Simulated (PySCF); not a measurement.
## Electronic structure of C$_{2}$H$_{5}$FO$_{4}$Si$_{2}$ in real space

The calculation's input:

```
{"job": {"kind": "nmr", "xc": "PBE0", "basis": "pcSseg-1"}, "charge": 0, "multiplicity": 1}
O     -2.547203     0.478313     1.062787
C     -1.415496     0.741825     0.737994
O     -1.081766     1.887346     0.142661
C     -0.277744    -0.214031     0.861625
O      0.979140     0.426899     0.847803
Si     1.980657     0.132021    -0.380991
F      2.188161     1.414772    -1.302843
O      1.130974    -0.969486    -1.249966
Si    -0.334077    -1.396917    -0.693311
H     -1.859694     2.459821     0.052738
H     -0.384336    -0.761913     1.800684
H      3.241970    -0.415341     0.030365
H     -0.290088    -2.784977    -0.260912
H     -1.331176    -0.998805    -1.670801
```

Run with:

```sh
OMP_NUM_THREADS=1 python probes_run.py task.json out
```

Geometry: GFN2-xTB.

Theory: PySCF 2.14.0, PBE0/pcSseg-1, SCF density, gas phase, non-relativistic.

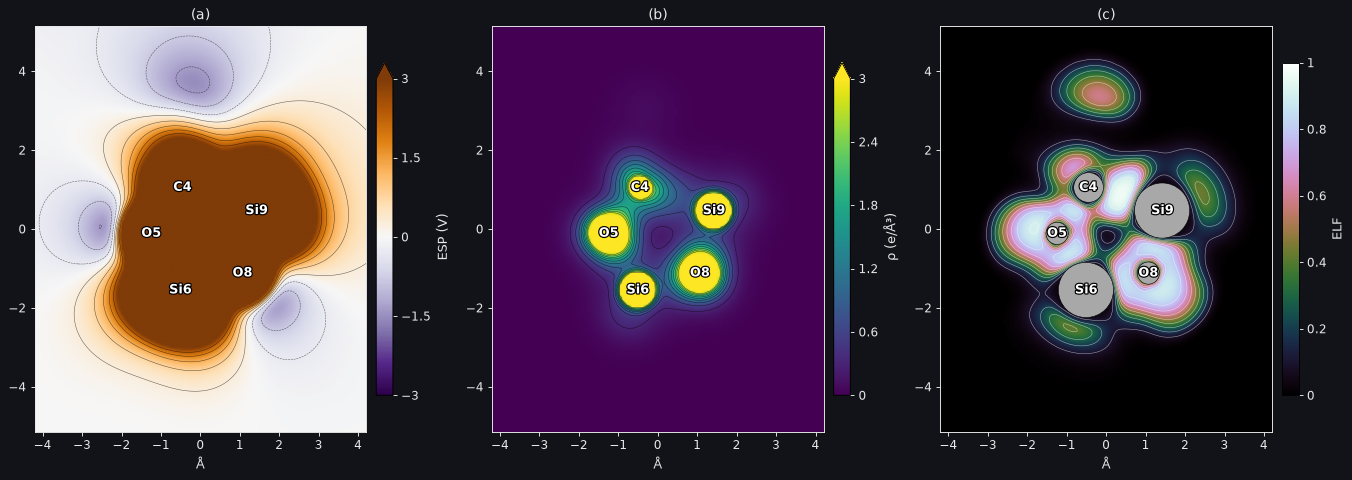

Figure 1. (a) electrostatic potential; (b) total electron density; (c) ELF on the plane of atoms O5, C4 and Si9. Grey discs cover the atomic cores in the ELF map.

Read the bonding off the picture.

Answer.
- The section cuts through C, O and Si sites.
- Si–O (1.61 Å): ρ at the midpoint is about 1.2 e/Å³; the ELF peaks at about 0.85 between the atoms: a short, strongly polar bond.
- C–Si (1.95 Å): ρ at the midpoint is about 0.87 e/Å³; the ELF peaks at about 0.95 between the atoms; a covalent bond.
- The ELF also peaks beside O8 and O5, away from the bonds: lone-pair regions.
- In this plane, outside the dense part of the molecule, the potential is most negative (−1.5 V) near O1, which lies off the plane.

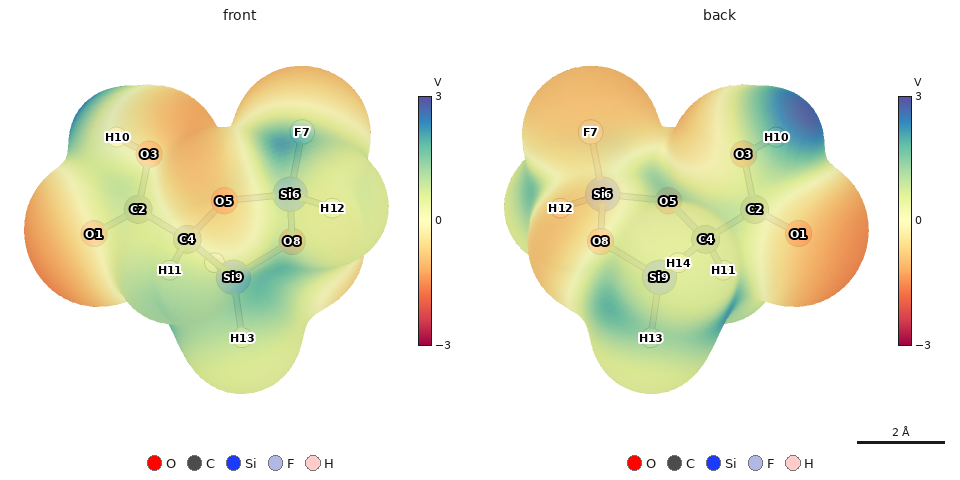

Figure 2. The electrostatic potential painted on the density surface at 0.002 e/bohr³, seen from the front and from behind; the colour scale runs from red (negative) to blue (positive).

Where is the surface potential most negative and most positive?

Answer. The most negative region (about −1.5 V, or −35 kcal/mol for a unit charge) lies over O1, the most positive (about +2.7 V, or +62 kcal/mol for a unit charge) over H10. O1 is a likely acceptor of a hydrogen bond.

The PBE0/pcSseg-1 NMR shielding run behind this (14 atoms in its input) took 71 s of wall time on one thread of Arm Neoverse N1, with a peak memory of 0.85 GiB. The host was shared, so the time is rough.
